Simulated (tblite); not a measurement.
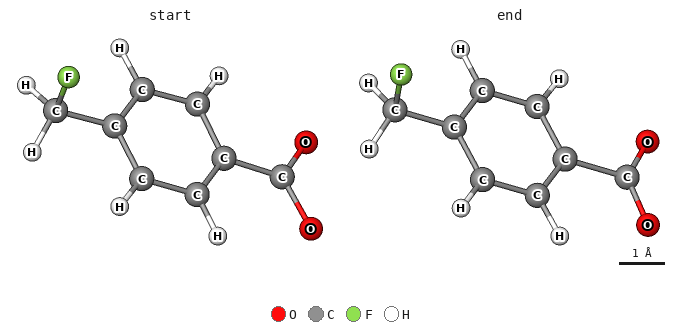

The structure of C8H6FO2 (charge −1) before (left) and after (right) a relaxation, at one scale.

A ball-and-stick model, seen at a tilt.

Computed with GFN2-xTB geometry optimisation, gas phase (tblite). 

Q: What changed between the two?

A: The F atom moves most after the best rigid fit: 0.18 Å. Largest moves by element: F 0.18 Å, C 0.13 Å, O 0.12 Å, H 0.10 Å. Near-neighbour distances that change, for instance: C–O 1.384 → 1.238 Å, C–C 1.467 → 1.568 Å, C–C 1.414 → 1.388 Å, C–O 1.262 → 1.238 Å. Among the angles between lasting bonds that change: O–C–O 120.0° → 129.7°, O–C–C 123.3° → 115.2°, C–C–F 105.5° → 112.0°. Over 41 geometry steps the energy falls by 18.2 kcal/mol. Cost: 0.22 s on 1 thread of Intel(R) Xeon(R) Platinum 8488C (shared host).
